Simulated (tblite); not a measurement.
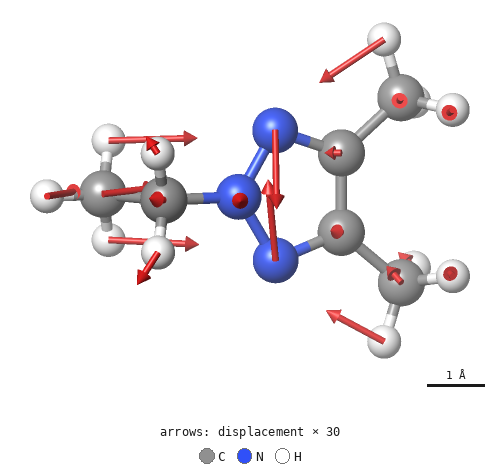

A relaxation of C₆H₁₁N₃. The starting structure is drawn; red arrows show the displacements, 30 times their true length. The two geometries are superimposed by the best rigid fit.

Style: ball-and-stick. Shown at a tilt.

The calculation used GFN2-xTB geometry optimisation, gas phase in tblite. 

### What happened in the run?

Over 37 geometry steps the energy falls by 16.1 kJ/mol. An H atom moves most after the best rigid fit: 0.054 Å. By element the largest moves are H 0.054 Å, N 0.051 Å, C 0.037 Å. Some distances before and after: N–N 1.351 → 1.313 Å, C–H 1.077 → 1.092 Å, C–N 1.342 → 1.328 Å, C–H 1.103 → 1.090 Å. Among the angles between lasting bonds that change: N–N–C 101.8° → 105.1°, C–C–H 112.3° → 109.6°, N–N–N 117.3° → 114.7°. Cost: 0.24 s on 1 thread of Arm Neoverse V1 (shared host).
